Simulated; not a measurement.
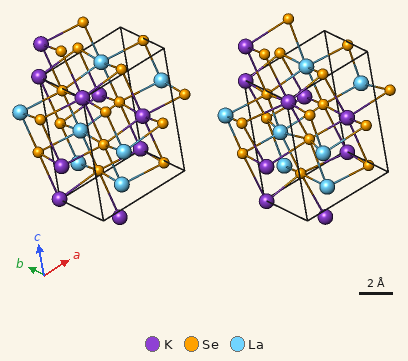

Two geometries of crystalline KLaSe2 (a generated structure, set up in P1), drawn at one scale. One is the start of a relaxation, the other its converged end. A ball-and-stick model of the cell of the calculation, reduced to other axes, seen slightly off an axis. Lengths and directions refer to the drawn axes.

These are results of DFT, PBEsol, plane waves, PAW, not measurements. (plane-wave cutoff 420 eV; k-point mesh 4 × 4 × 4; occupations fermi dirac; smearing width 0.05 eV; no spin polarisation; cell and atoms relaxed; force threshold 0.01 eV/Å; at most 120 steps)

**Which geometry has the lower energy?**

The left one is the relaxed one. Case: shaken. After 4 accepted moves (5 points after the start) the energy has fallen by 152 meV per atom. Largest force component: 1.8 eV/Å at the start, 0.0031 eV/Å at the end. Pressure: 1.84 GPa at the start and 0.00 GPa at the end. At 1 point the geometry stayed and the basis and grid were re-selected for the new cell (energy shift of less than 0.05 meV per atom at most each time). A Se atom moves most relative to the cell: 0.48 Å along [−2 −1 −2]. Largest moves by element: Se 0.48 Å, La 0.30 Å, K 0.22 Å. The drawn cell changes at constant volume: a 6.123 → 6.155 Å (+0.5 %), b 6.221 → 6.154 Å (−1.1 %), c 7.621 → 7.743 Å (+1.6 %), β 67.3° → 66.6°, γ 89.0° → 90.0°. Some distances before and after: K–Se 3.015 → 3.454 Å, La–Se 3.505 → 3.087 Å, La–Se 3.355 → 2.949 Å, K–Se 3.483 → 3.088 Å. Among the angles between lasting bonds that change: Se–La–Se 108.2° → 90.4°, Se–La–Se 74.6° → 90.4°, K–Se–La 74.5° → 89.6°. The space group (tolerance 0.01 Å) goes from P1 (No. 1) to I4_1/amd (No. 141).

Run time: the PBEsol relaxation behind this (8 atoms in its input) took 1.7 min of wall time on 4 threads of Arm Neoverse V1, with a peak memory of 0.95 GiB. Command: `dft run input.yaml --threads 4 --pin off --max-ram 4608MiB --backend cpu --events-out ev --progress --plain --runs-dir out`. The host was shared, so the time is rough. The program was a development build.
